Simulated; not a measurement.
# Simulated STM of Cu(311)

What would an STM show on Cu(311) at several biases?

Calculated with an electronic-structure code; plane-wave DFT, LDA, built-in PAW, in the first sound run; inputs show where later runs differ.

### Step 1. The structure

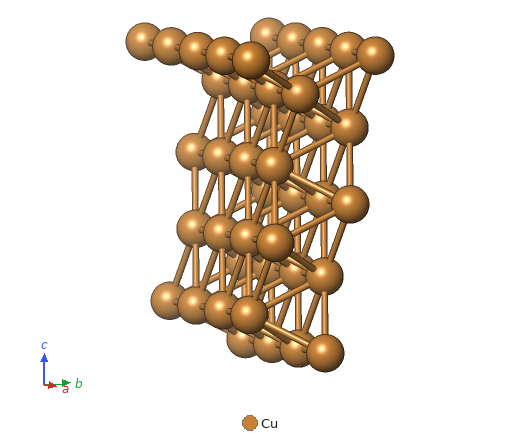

Start, viewed from the side, with the c axis up; copper orange. 4×1×1 cells are drawn. Some periodic images of atoms are drawn too.

The cell holds 9 atoms: 9 Cu. Cell: a = 2.553 Å, b = 4.421 Å, c = 25.708 Å, α = 90.0°, β = 90.0°, γ = 106.8°. Vacuum lies along c.

### Step 2. Relaxation

The structure is relaxed first, because levels and dipoles at a surface follow the positions of the outer atoms.

input.yaml

```yaml
crystal:
  lattice:
    - [2.55265548, 0.0, 0.0]
    - [-1.27632774, 4.23310022, 0.0]
    - [0.0, 0.0, 25.7076476314]
  atoms:
    - { symbol: Cu, position: [0.81818182, 0.63636364, 0.3306409097] }
    - { symbol: Cu, position: [0.09090909, 0.18181818, 0.3729806823] }
    - { symbol: Cu, position: [0.36363636, 0.72727273, 0.4153204549] }
    - { symbol: Cu, position: [0.63636364, 0.27272727, 0.4576602274] }
    - { symbol: Cu, position: [0.90909091, 0.81818182, 0.5] }
    - { symbol: Cu, position: [0.18181818, 0.36363636, 0.5423397726] }
    - { symbol: Cu, position: [0.45454545, 0.90909091, 0.5846795451] }
    - { symbol: Cu, position: [0.72727273, 0.45454545, 0.6270193177] }
    - { symbol: Cu, position: [0.0, 0.0, 0.6693590903] }
kpoints:
  mp_grid: { grid: [11, 7, 1] }
hamiltonian:
  xc: lda
scf:
  occupations: { method: fermi_dirac, width: 0.1 }
  convergence: { dr2_threshold: 1.0e-08 }
efield:
  axis: 3
  dipole_correction: true
  ramp_position: 0.97
  ramp_width: 0.06
relax:
  f_tol: 0.015
  max_steps: 90
  constraints: [{ sites: [0, 1, 2] }]
output:
  write_potential: true
  write_density: true
  volumetric_format: npy
```

Launch:

```
$ dft run input.yaml --threads 4 --pin off --max-ram 6144MiB --backend cpu --events-out ev --progress --plain --runs-dir out
```

Numbers of over 12 decimals in the logs are rounded to 6 here.

What it wrote:

```text
Warning: crystal.symmetry: narrowed to the stabiliser of the k-point mesh — unitary ops 2 → 1; excluded 1 operation that carries a point of the 11×7×1 mesh (shift [0, 0, 0]) off the mesh (the run samples exactly the mesh kpoints.mp_grid names, as under crystal.symmetry.detect: false, and its converged state has the mesh's symmetry, not the crystal's; ε∞, the Born charges and the force constants of a linear response (`dielectric:` by the response, `phonons.method: dfpt`) are averaged over those of the crystal's operations that the state keeps within a tolerance, where `mesh_tensors`, `unaveraged_element` or `gamma_mean_max_change_ev_ang2` stands beside them; [rest of the remark cut]
Engine: dft, aarch64-unknown-linux-gnu
Pseudopotentials: kind: paw
Pseudopotential: Cu, paw, valence charge 19, recommended cutoff 420 eV (normal), Cu.paw
Functional definition: SPW92
  exchange = slater_x
  correlation = pw_c
Crystal: 9 atoms, lattice volume = 277.788 Å³
Basis set: ecut = 420 eV, 5475 PW (Γ)
Bands: 103, of which v1, the nominal top of the filled ones, is band 86 counted from 1 (85 counted from 0)
Symmetry: 1 space group operations
k-points: 39 of 77 (time reversal used)
Non-local potential: Cu, projectors of the file, l = 0: 3, l = 1: 2, l = 2: 3, l = 3: 1
PAW form: soft (Blöchl's): semilocal exchange-correlation on the pseudo side does not see the compensation charge
PAW frozen core: Cu, regenerated for the run's functional, and the local potential with it (the file was generated under x = pbe(κ = 0.804, μ = 0.219515), c = pbe(β = 0.066725))
PAW one-centre angular grid: Cu, 590 points (default); XC on 64 Gauss nodes
Initial density: superposition of atomic densities (neutral atoms: chi_scale 0, normalization atom), corrected by the library's trained network
Initial wavefunctions: pseudopotential atomic-orbital guess
Functional: x = slater, c = lda
SCF iter   1: F=—  HF=-58998.288088 eV  |F-HF|=—  |Δ(HF+E_count)|=         —  Δρ=1.43e-2  dr2=2.97e-1  ethr=1.77e-3  p=-0.000 e·Å  D=-8.00e-11 V/Å  ΔV_dip=0.00 eV  dr2_dipole=1.25e-8  V_vac-E_F(+/−)=4.65/4.65 eV  ⟨swp⟩=7.3  Hψ=16795  notcnv=0  defer=148
efield: sawtooth ramp at fractional position 0.9700 (set: `efield.ramp_position`, or a place that a band, a saddle search or an elastic batch's reference lends), width 0.0600; the density the first Hamiltonian is built on has a dipole p = -0.000 e·Å; the dipole correction subtracts the counter field D = -8.00e-11 V/Å, which shifts the + side's vacuum level by +0.00 eV against the − side's; the planar-averaged density in the ramp window peaks in size at 5.5e-6 e/Å³
preconditioner: auto → LDOS  [metal: Δε(μ)=0.024 eV  Ē_g=8.243 eV  σ=0.100 eV  W_gap=0.06  n_scr=54 (ndim 8)  ℏωp=22.2 eV  f_vac=0.574  D(μ)=3.02/eV (n_scr^D=10)  β→1.0]
SCF iter   2: F=—  HF=-58998.905714 eV  |F-HF|=—  |Δ(HF+E_count)|=   6.18e-1  Δρ=4.08e-2  dr2=2.49e0  ethr=1.74e-4  p=-0.000 e·Å  D=-1.29e-4 V/Å  ΔV_dip=0.00 eV  dr2_dipole=4.55e-7  V_vac-E_F(+/−)=4.91/4.91 eV  ⟨swp⟩=3.0  Hψ=10152  notcnv=0  defer=270
SCF iter   3: F=—  HF=-58998.233116 eV  |F-HF|=—  |Δ(HF+E_count)|=   6.73e-1  Δρ=3.22e-3  dr2=1.66e-2  ethr=1.74e-4  p=-0.000 e·Å  D=-1.70e-5 V/Å  ΔV_dip=0.00 eV  dr2_dipole=9.89e-8  V_vac-E_F(+/−)=4.77/4.77 eV  ⟨swp⟩=2.9  Hψ=8623  notcnv=0  defer=277
SCF iter   4: F=—  HF=-58998.228923 eV  |F-HF|=—  |Δ(HF+E_count)|=   4.19e-3  Δρ=1.62e-3  dr2=4.49e-3  ethr=9.73e-6  p=-0.000 e·Å  D=-9.09e-6 V/Å  ΔV_dip=0.00 eV  dr2_dipole=5.39e-7  V_vac-E_F(+/−)=4.78/4.78 eV  ⟨swp⟩=3.1  Hψ=7783  notcnv=0  defer=271
SCF iter   5: F=—  HF=-58998.228156 eV  |F-HF|=—  |Δ(HF+E_count)|=   7.67e-4  Δρ=2.37e-4  dr2=1.21e-4  ethr=2.62e-6  p=-0.000 e·Å  D=-8.08e-6 V/Å  ΔV_dip=0.00 eV  dr2_dipole=8.64e-8  V_vac-E_F(+/−)=4.79/4.79 eV  ⟨swp⟩=2.0  Hψ=5730  notcnv=0  defer=271
SCF iter   6: F=—  HF=-58998.228159 eV  |F-HF|=—  |Δ(HF+E_count)|=   2.93e-6  Δρ=1.40e-4  dr2=3.57e-5  ethr=7.10e-8  p=-0.000 e·Å  D=-9.24e-7 V/Å  ΔV_dip=0.00 eV  dr2_dipole=9.65e-8  V_vac-E_F(+/−)=4.79/4.79 eV  ⟨swp⟩=2.7  Hψ=7092  notcnv=0  defer=271
SCF iter   7: F=—  HF=-58998.228152 eV  |F-HF|=—  |Δ(HF+E_count)|=   7.64e-6  Δρ=3.50e-5  dr2=3.16e-6  ethr=2.09e-8  p=-0.000 e·Å  D=-4.76e-6 V/Å  ΔV_dip=0.00 eV  dr2_dipole=2.54e-9  V_vac-E_F(+/−)=4.79/4.79 eV  ⟨swp⟩=2.1  Hψ=5714  notcnv=0  defer=271
SCF iter   8: F=—  HF=-58998.228122 eV  |F-HF|=—  |Δ(HF+E_count)|=   2.92e-5  Δρ=1.01e-5  dr2=4.74e-7  ethr=1.85e-9  p=-0.000 e·Å  D=-1.53e-6 V/Å  ΔV_dip=0.00 eV  dr2_dipole=6.49e-10  V_vac-E_F(+/−)=4.79/4.79 eV  ⟨swp⟩=2.0  Hψ=5646  notcnv=0  defer=271
SCF iter   9: F=—  HF=-58998.228123 eV  |F-HF|=—  |Δ(HF+E_count)|=   7.02e-7  Δρ=1.22e-5  dr2=3.02e-7  ethr=2.77e-10  p=-0.000 e·Å  D=-2.51e-6 V/Å  ΔV_dip=0.00 eV  dr2_dipole=3.06e-9  V_vac-E_F(+/−)=4.79/4.79 eV  ⟨swp⟩=2.0  Hψ=5691  notcnv=0  defer=271
SCF iter  10: F=—  HF=-58998.228123 eV  |F-HF|=—  |Δ(HF+E_count)|=   1.07e-8  Δρ=3.94e-6  dr2=3.64e-8  ethr=1.77e-10  p=0.000 e·Å  D=8.36e-8 V/Å  ΔV_dip=-0.00 eV  dr2_dipole=1.58e-10  V_vac-E_F(+/−)=4.79/4.79 eV  ⟨swp⟩=2.0  Hψ=5561  notcnv=0  defer=271
SCF iter  11: F=-58998.228123 eV  HF=-58998.228123 eV  |F-HF|=3.86e-9  |Δ(HF+E_count)|=   1.06e-8  Δρ=1.81e-6  dr2=7.86e-9  ethr=5.85e-12  p=-0.000 e·Å  D=-4.60e-7 V/Å  ΔV_dip=0.00 eV  dr2_dipole=1.02e-10  V_vac-E_F(+/−)=4.79/4.79 eV  ⟨swp⟩=9.1  Hψ=26411  notcnv=0
SCF 1 converged in 11 iterations: F = -58998.228123 eV  dr2 = 7.86e-9
  greatest PAW one-centre occupation: 1.000 electrons in one spin orbital (limit 2), on the Cu atom at site 0 (counted from 0), in its partial waves of l = 0
relax step   1: F+E_penalty+E_count = -58998.22812315 eV  Δ(F+E_penalty+E_count) = +0.000e0 eV  max|allowed force component| = 1.020e0 eV/Å  Δτ_max = 0.0000 Å  (11 SCF iters, accepted)
Initial density: handed on by an earlier stage of this run
Initial wavefunctions: those handed on with the density
iter 1 solved again at ethr=3.57e-4 eV; its pass at ethr=3.10e-3 eV (dr2=6.11e-1 eV) is discarded
SCF iter   1: F=—  HF=-58998.523715 eV  |F-HF|=—  |Δ(HF+E_count)|=         —  Δρ=1.78e-2  dr2=6.47e-1  ethr=3.57e-4  p=0.000 e·Å  D=7.14e-8 V/Å  ΔV_dip=-0.00 eV  dr2_dipole=6.15e-2  V_vac-E_F(+/−)=4.76/4.76 eV  ⟨swp⟩=1.5  Hψ=16167  notcnv=0  defer=223
[...]
SCF 3 converged in 13 iterations: F = -58998.455737 eV  dr2 = 4.81e-9
relax step   3: F+E_penalty+E_count = -58998.45573735 eV  Δ(F+E_penalty+E_count) = -7.942e-2 eV  max|allowed force component| = 1.731e-1 eV/Å  Δτ_max = 0.1948 Å  (13 SCF iters, accepted)
[...]
relax step   4: F+E_penalty+E_count = -58998.47793034 eV  Δ(F+E_penalty+E_count) = -2.219e-2 eV  max|allowed force component| = 7.360e-2 eV/Å  Δτ_max = 0.2000 Å  (15 SCF iters, accepted)
SCF iter   1: F=—  HF=-58998.498065 eV  |F-HF|=—  |Δ(HF+E_count)|=         —  Δρ=4.65e-3  dr2=3.28e-2  ethr=4.49e-4  p=-0.005 e·Å  D=-2.98e-3 V/Å  ΔV_dip=0.08 eV  dr2_dipole=1.03e-3  V_vac-E_F(+/−)=4.85/4.77 eV  ⟨swp⟩=4.3  Hψ=8773  notcnv=0  defer=290
efield: sawtooth ramp at fractional position 0.9700 (set: `efield.ramp_position`, or a place that a band, a saddle search or an elastic batch's reference lends), width 0.0600; the density the first Hamiltonian is built on has a dipole p = -0.005 e·Å; the dipole correction subtracts the counter field D = -2.98e-3 V/Å, which shifts the + side's vacuum level by +0.08 eV against the − side's; the planar-averaged density in the ramp window peaks in size at 5.9e-6 e/Å³
preconditioner: auto → LDOS  [metal: Δε(μ)=0.042 eV  Ē_g=8.645 eV  σ=0.100 eV  W_gap=0.10  n_scr=54 (ndim 8)  ℏωp=22.2 eV  f_vac=0.592  D(μ)=2.99/eV (n_scr^D=10)  β→1.0]
SCF iter   2: F=—  HF=-58998.482494 eV  |F-HF|=—  |Δ(HF+E_count)|=   1.56e-2  Δρ=1.39e-3  dr2=7.12e-3  ethr=1.92e-5  p=-0.003 e·Å  D=-2.09e-3 V/Å  ΔV_dip=0.05 eV  dr2_dipole=1.34e-3  V_vac-E_F(+/−)=4.83/4.78 eV  ⟨swp⟩=2.1  Hψ=8034  notcnv=0  defer=290
SCF iter   3: F=—  HF=-58998.480861 eV  |F-HF|=—  |Δ(HF+E_count)|=   1.63e-3  Δρ=9.40e-4  dr2=1.73e-3  ethr=4.16e-6  p=-0.004 e·Å  D=-2.68e-3 V/Å  ΔV_dip=0.07 eV  dr2_dipole=1.31e-4  V_vac-E_F(+/−)=4.85/4.78 eV  ⟨swp⟩=3.1  Hψ=8775  notcnv=0  defer=290
SCF iter   4: F=—  HF=-58998.480646 eV  |F-HF|=—  |Δ(HF+E_count)|=   2.15e-4  Δρ=4.61e-4  dr2=4.01e-4  ethr=1.01e-6  p=-0.004 e·Å  D=-2.49e-3 V/Å  ΔV_dip=0.06 eV  dr2_dipole=3.58e-5  V_vac-E_F(+/−)=4.84/4.77 eV  ⟨swp⟩=2.0  Hψ=6024  notcnv=0  defer=290
SCF iter   5: F=—  HF=-58998.480606 eV  |F-HF|=—  |Δ(HF+E_count)|=   3.97e-5  Δρ=1.61e-4  dr2=6.01e-5  ethr=2.35e-7  p=-0.004 e·Å  D=-2.63e-3 V/Å  ΔV_dip=0.07 eV  dr2_dipole=8.33e-6  V_vac-E_F(+/−)=4.84/4.77 eV  ⟨swp⟩=2.0  Hψ=5856  notcnv=0  defer=290
SCF iter   6: F=—  HF=-58998.480589 eV  |F-HF|=—  |Δ(HF+E_count)|=   1.71e-5  Δρ=2.49e-5  dr2=1.90e-6  ethr=3.52e-8  p=-0.004 e·Å  D=-2.66e-3 V/Å  ΔV_dip=0.07 eV  dr2_dipole=5.59e-7  V_vac-E_F(+/−)=4.84/4.77 eV  ⟨swp⟩=2.0  Hψ=7067  notcnv=0  defer=290
SCF iter   7: F=—  HF=-58998.480569 eV  |F-HF|=—  |Δ(HF+E_count)|=   1.95e-5  Δρ=1.43e-5  dr2=6.12e-7  ethr=1.11e-9  p=-0.004 e·Å  D=-2.68e-3 V/Å  ΔV_dip=0.07 eV  dr2_dipole=1.57e-7  V_vac-E_F(+/−)=4.84/4.77 eV  ⟨swp⟩=3.1  Hψ=7498  notcnv=0  defer=290
SCF iter   8: F=—  HF=-58998.480570 eV  |F-HF|=—  |Δ(HF+E_count)|=   5.43e-7  Δρ=5.75e-6  dr2=1.52e-7  ethr=3.58e-10  p=-0.004 e·Å  D=-2.68e-3 V/Å  ΔV_dip=0.07 eV  dr2_dipole=4.61e-8  V_vac-E_F(+/−)=4.84/4.77 eV  ⟨swp⟩=2.1  Hψ=5248  notcnv=0  defer=290
SCF iter   9: F=—  HF=-58998.480570 eV  |F-HF|=—  |Δ(HF+E_count)|=   2.72e-7  Δρ=2.50e-6  dr2=1.22e-8  ethr=8.88e-11  p=-0.004 e·Å  D=-2.69e-3 V/Å  ΔV_dip=0.07 eV  dr2_dipole=1.45e-9  V_vac-E_F(+/−)=4.84/4.77 eV  ⟨swp⟩=2.2  Hψ=5367  notcnv=0  defer=290
SCF iter  10: F=-58998.480570 eV  HF=-58998.480570 eV  |F-HF|=3.37e-9  |Δ(HF+E_count)|=   2.01e-8  Δρ=1.59e-6  dr2=4.40e-9  ethr=5.85e-12  p=-0.004 e·Å  D=-2.69e-3 V/Å  ΔV_dip=0.07 eV  dr2_dipole=1.99e-10  V_vac-E_F(+/−)=4.84/4.77 eV  ⟨swp⟩=9.2  Hψ=26987  notcnv=0
SCF 5 converged in 10 iterations: F = -58998.480570 eV  dr2 = 4.40e-9
relax step   5: F+E_penalty+E_count = -58998.48057027 eV  Δ(F+E_penalty+E_count) = -2.640e-3 eV  max|allowed force component| = 5.504e-3 eV/Å  Δτ_max = 0.0527 Å  (10 SCF iters, accepted)
NSCF: frozen V_eff on 39 k-points
the band table was solved once a step of the walk had ended and its energy, with any forces and stress, was formed, with the checks that follow a solve (20284 applications of the Hamiltonian). They found nothing against the state; the energy, forces and stress were not computed again (output.eigenvalues in the input reference)
WARN: The output density's exchange-correlation potential varies sharply where the density is thin. Do not read a vacuum level from v_tot or v_xc, or from such a field of the output density. On a cell that repeats whose density bears no net charge and no dipole along the vacuum's axis use v_es (v_loc + v_h of the components); under efield.dipole_correction with no amplitude use v_es + v_field, which holds any externa [...]
SCF converged after 10 iterations
Free energy (F): -58998.480570 eV
Harris-Foulkes:  -58998.480570 eV  (|F-HF|=3.37e-9)
Internal energy: -58998.383314 eV  (E = F + TS)
E sigma→0 (E₀):  -58998.431942 eV
Entropy (-TS):   -0.097256 eV (-10.806 meV/atom)
Fermi energy:    3.323609 eV
Dipole field:    D = -0.002705 V/Å  (p = -0.004152 e·Å, saw-weighted, corrected)
Work function:   Φ+ = 4.8422 eV   Φ− = 4.7726 eV
Levels:          The Fermi level and band energies are counted from a zero that moves with the ramp; work functions are not
--- Per-component energies (eV) ---
  E_band       = -5496.836533
  E_kinetic    = 2707.102647
  E_local      = -466674.249551  (includes V_loc(G=0)·N_el)
  E_nonlocal   = 3555.215421
  E_hartree    = 230016.394038
  E_xc         = -799.748022
  E_vxc        = -1037.201781  (∫ρ·V_xc dr)
  E_paw        = -14345.794879  (= ΣΔE_a)
  E_vpaw       = -4080.425362  (= ΣTr[D̂ρ^β])
  E_aug_tail   = 0.001968  (compensation charges beyond the density's cutoff)
  E_efield     = 0.000006  (sawtooth field / dipole correction)
  E_vefield    = -0.077362  (∫n·V_field dr)
  E_ewald      = 186538.648118
  E_core_change = 4.046941  (= ΣΔE_core)
  E_smearing   = -0.097256  (= −TS)
  E_closure    = 0.000000  (closes the sum)
  Σ components = -58998.480570   (vs F -58998.480570, Δ=0.00e0)
--- Forces (eV/Å), atoms counted from 1 ---
  atom   1  Cu     0.00257334    -0.06119632     0.99549280
  atom   2  Cu    -0.00110592     0.00000302    -0.26145556
  atom   3  Cu    -0.00156291     0.04604541    -0.73440652
  atom   4  Cu     0.00006599     0.00550379     0.00159671
  atom   5  Cu     0.00011207     0.00157954     0.00061623
  atom   6  Cu    -0.00017086     0.00132387     0.00440420
  atom   7  Cu     0.00014904     0.00275703    -0.00329364
  atom   8  Cu    -0.00023287     0.00202937    -0.00235907
  atom   9  Cu     0.00016937     0.00201698    -0.00064973
  max |Σ_I F_I| component: 6.27e-5 eV/Å
--- Band table (eV; the first three rows and the last of 39) ---
  k-point 0: bands = [... 82 lower, 1.7922, 1.8292, 1.8532, 2.9237, 3.0013, 4.4257, 4.9252, 5.7267, ... 13 higher]
  k-point 1: bands = [... 82 lower, 1.7988, 1.8366, 1.8571, 2.2801, 3.0107, 3.5297, 4.8680, 4.9924, ... 13 higher]
  k-point 2: bands = [... 82 lower, 1.8153, 1.8274, 1.8475, 1.8721, 2.3680, 3.2462, 3.4636, 4.6242, ... 13 higher]
  k-point 38: bands = [... 82 lower, 2.5964, 3.3407, 4.4710, 4.7581, 5.2461, 5.7069, 6.3427, 7.2869, ... 13 higher]
--- Relaxed structure (5 steps of the walk, 5 accepted, 0 SCFs on fresh bases) ---
  F+E_penalty+E_count = -58998.48057027 eV   max|allowed force component| = 5.504e-3 eV/Å
  atoms:
    - { symbol: Cu, position: [0.81818182, 0.63636364, 0.330641] }
    - { symbol: Cu, position: [0.090909, 0.181818, 0.3729806823] }
    - { symbol: Cu, position: [0.363636365, 0.72727273, 0.415320] }
    - { symbol: Cu, position: [0.637919, 0.276075, 0.454396] }
    - { symbol: Cu, position: [0.914262, 0.829313, 0.494353] }
    - { symbol: Cu, position: [0.191348, 0.383752, 0.534942] }
    - { symbol: Cu, position: [0.465478, 0.932507, 0.573378] }
    - { symbol: Cu, position: [0.749485, 0.500206, 0.616439] }
    - { symbol: Cu, position: [0.024811, 0.051931, 0.648981] }
```

Wall time 6.6 min (4 threads of Arm Neoverse N1, shared host); peak memory 1.4 GiB; 26 min of CPU time.

Relaxation path:

| step | energy less that of the first step (eV) | largest force component (eV/Å) |
| --- | --- | --- |
| 1 | 0.0000 | 1.0204 |
| 2 | -0.1482 | 0.6700 |
| 3 | -0.2276 | 0.1731 |
| 4 | -0.2498 | 0.0736 |
| 5 | -0.2524 | 0.0055 |

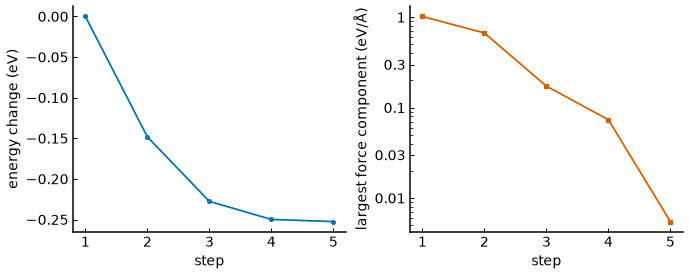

Energy and largest force along the relaxation.

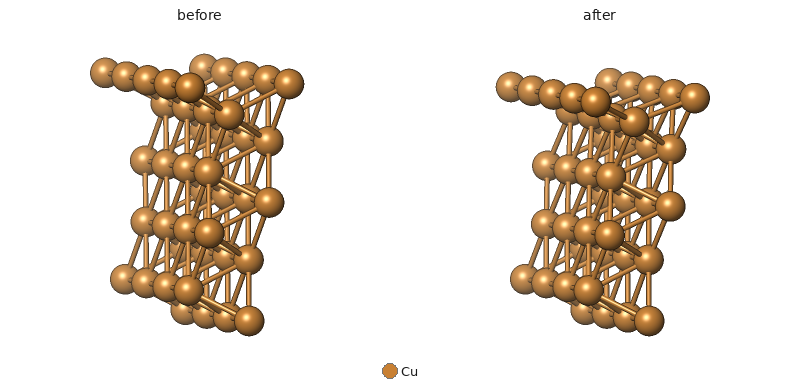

The structure before and after the relaxation, drawn at the same scale.

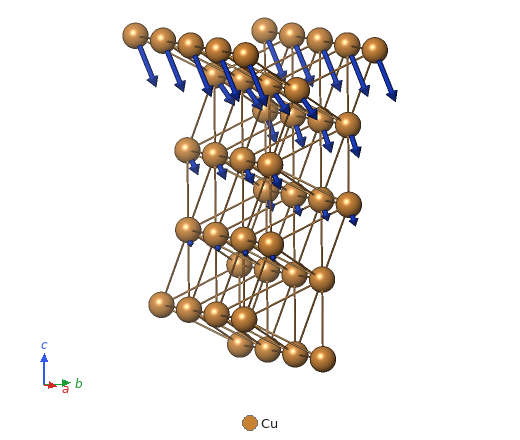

Displacements in the relaxation, exaggerated; the longest in the cell stands for 0.57 Å. 4×1×1 cells are drawn. Some periodic images of atoms are drawn too.

The atoms that moved most (Å):

| atom | dx | dy | dz | length |
| --- | --- | --- | --- | --- |
| Cu9 | -0.003 | 0.220 | -0.524 | 0.568 |
| Cu8 | -0.002 | 0.193 | -0.272 | 0.334 |
| Cu7 | -0.002 | 0.099 | -0.291 | 0.307 |
| Cu6 | -0.001 | 0.085 | -0.190 | 0.208 |
| Cu5 | -0.001 | 0.047 | -0.145 | 0.153 |
| Cu4 | 0.000 | 0.014 | -0.084 | 0.085 |

The relaxed structure:

```cif
data_structure
_symmetry_space_group_name_H-M 'P 1'
_symmetry_Int_Tables_number 1
_cell_length_a 2.5527
_cell_length_b 4.4213
_cell_length_c 25.7076
_cell_angle_alpha 90.000
_cell_angle_beta 90.000
_cell_angle_gamma 106.779
_cell_volume 277.79
loop_
_atom_site_label
_atom_site_type_symbol
_atom_site_fract_x
_atom_site_fract_y
_atom_site_fract_z
_atom_site_occupancy
Cu1 Cu 0.81818 0.63636 0.33064 1
Cu2 Cu 0.09091 0.18182 0.37298 1
Cu3 Cu 0.36364 0.72727 0.41532 1
Cu4 Cu 0.63792 0.27608 0.45440 1
Cu5 Cu 0.91426 0.82931 0.49435 1
Cu6 Cu 0.19135 0.38375 0.53494 1
Cu7 Cu 0.46548 0.93251 0.57338 1
Cu8 Cu 0.74949 0.50021 0.61644 1
Cu9 Cu 0.02481 0.05193 0.64898 1
```

Numbers from this step:

- energy at zero smearing: -58998.4319 eV
- work function, upper face: 4.842 eV
- work function, lower face: 4.773 eV
- dipole along the normal: -0.004152 e·Å
- step between the vacuum levels: 0.06953 eV

The relaxation took 5 steps and lowered the energy by 0.25 eV; the largest force on the free atoms ends at 0.0055 eV/Å.

The work function of the upper face is 4.84 eV.

[end of part 1 of 3]

[Logs are printed without paths, hosts, clocks, repeated set-up lines and the standing remarks that a program may print on its own settings, such as how far it seeks lower states.]

[Hosts, paths, dates, database ids (printed as entryN), source tags and the programs' standing remarks are cut or masked in the printed files.]
